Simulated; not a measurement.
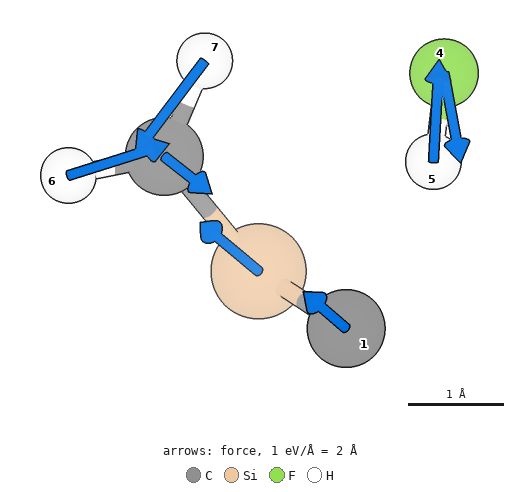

Starting geometry of C₂H₃FSi with the computed forces as blue arrows. A ball-and-stick model, seen face on.



Method: RKS PBE0-D4/def2-TZVP.

Input
```yaml
crystal:
  periodic: [false, false, false]
  atoms:
    - {symbol: C, position_ang: [-1.079841, -0.570123, 1.038476]}
    - {symbol: Si, position_ang: [0.129445, -1.346010, 0.027668]}
    - {symbol: C, position_ang: [0.986155, 0.111583, -0.535743]}
    - {symbol: F, position_ang: [1.438917, -0.254470, 2.481619]}
    - {symbol: H, position_ang: [0.519119, -0.380150, 2.226196]}
    - {symbol: H, position_ang: [0.752975, 0.641706, -1.475741]}
    - {symbol: H, position_ang: [1.783596, 0.529553, 0.104666]}
basis:
  gaussian: {orbitals: def2-TZVP}
hamiltonian: {xc: pbe0, dispersion: d4}
relax: {f_tol: 0.005, max_steps: 200}
```

Command:
```bash
dft run in.yaml --threads 2 --pin off --events-out ev --progress --plain --max-ram 4352MiB
```

Is this structure relaxed? If not, where do the atoms go?

It isn't relaxed: the largest force vector, on H atoms, is 0.63 eV/Å. The final displacements follow the starting forces only in part (cosine between the two patterns 0.61). The largest move after the best rigid fit is that of H7, 2.16 Å. By element the largest moves are H 2.16 Å, C 1.61 Å, F 1.14 Å, Si 0.62 Å. Near-neighbour distances that change, for instance: C1–C3 2.685 → 1.344 Å, Si2–H7 2.502 → 1.741 Å, Si2–C3 1.782 → 1.970 Å, C3–H7 1.105 → 1.218 Å. New bonds form: C1–C3 (2.69 → 1.34 Å). Among the angles between lasting bonds that change: C1–Si2–C3 98.7° → 41.3°, Si2–C3–H7 118.2° → 60.9°, Si2–C3–H6 124.1° → 163.2°. After 33 accepted moves (34 points after the start) the energy has fallen by 78.1 kcal/mol. Largest force component: 0.57 eV/Å at the start, 0.0013 eV/Å at the end. The line search rejected the trial step at point 1 of the run, counted from 0. The run took 99 s on 2 threads of Arm Neoverse V1 (shared host).
